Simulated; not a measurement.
**C$_{2}$H$_{4}$ClFOSi: density, localisation and related maps**

```xyz
10

F     1.1218   -2.3096    0.3822
C     1.1188   -1.0733   -0.2145
Cl    2.3102   -0.0269    0.5711
Si   -0.6193   -0.3096   -0.1082
C    -0.8634    1.4652    0.0632
O    -0.9925    0.5732    1.2364
H     1.4588   -1.2058   -1.2452
H    -1.6293   -1.2578   -0.6229
H    -1.8012    1.9457   -0.2064
H    -0.0210    2.1477    0.1474
```

Geometry: PBE0-D4/def2-TZVP.

Theory: RKS PBE0-D4/def2-TZVPP.

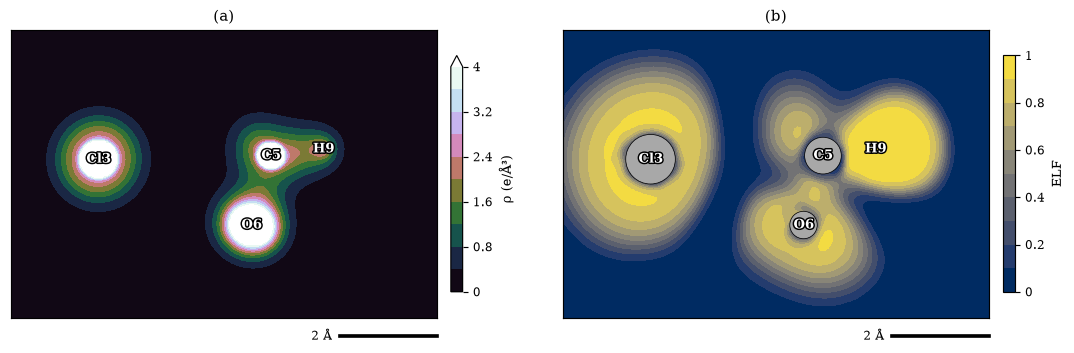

Figure 1. (a) total electron density; (b) electron localisation function on the plane of atoms O6, C5 and H9. Grey discs cover the atomic cores in the ELF map.

Question: Read the bonding off the picture.

Answer: The plane passes through Cl, C, O and H nuclei. C–O (1.48 Å): ρ at the midpoint is about 1.7 e/Å³, with its minimum of 1.6 e/Å³ about 0.6 Å from C; the ELF peaks at about 0.80 between the atoms, as expected for a shared but strongly polarised pair. C–H (1.09 Å): ρ is about 2.1 e/Å³ halfway; the ELF climbs to about 1 towards the hydrogen, as it does in any bond to H (an ordinary covalent bond to hydrogen). The ELF also peaks beside O6 and Cl3, away from the bonds: lone-pair regions.

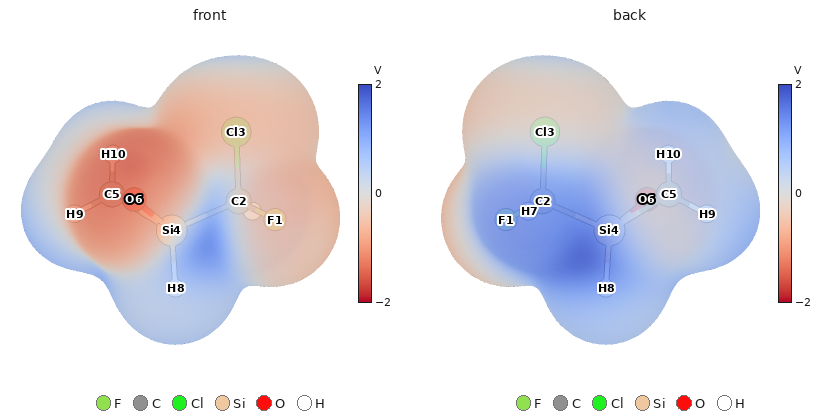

Figure 2. The electrostatic potential painted on the density surface at 0.001 e/bohr³, seen from the front and from behind; red is negative and blue positive.

Question: Which sites attract a positive test charge, and which a negative one?

Answer: A positive charge is drawn to the negative regions and a negative charge to the positive ones. The most negative region (about −1.4 V) lies over O6, the most positive (about +1.7 V) over Si4. Cl3 shows a σ-hole: about +0.3 V at the tip opposite its bond, against about −0.4 V on its flanks. O6 is a likely acceptor of a hydrogen bond.

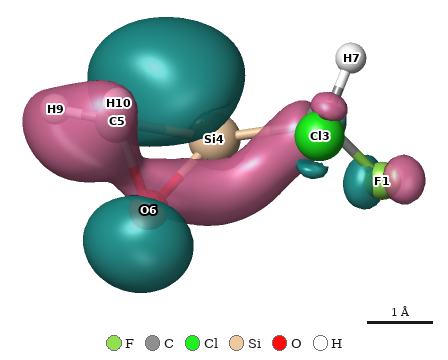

Figure 3. One frontier orbital at ±0.1 Å⁻³ᐟ² (teal and pink are the two phases), seen from one side.

Question: Which orbital is it: HOMO or LUMO?

Answer: The HOMO, at −7.95 eV. Its weight (Hirshfeld) is mainly on C5 (about 35 %), O6 (about 25 %) and Si4 (about 25 %).

Run time: a run of the PBE0-D4/def2-TZVPP single point behind this (10 atoms in its input) took 5 s of wall time on 4 threads of Intel Xeon Platinum 8259CL. Command: `dft run in.yaml --threads 4 --pin off --events-out ev --progress --plain --max-ram 10444MiB`. The host was shared with other jobs. The program was a development build.
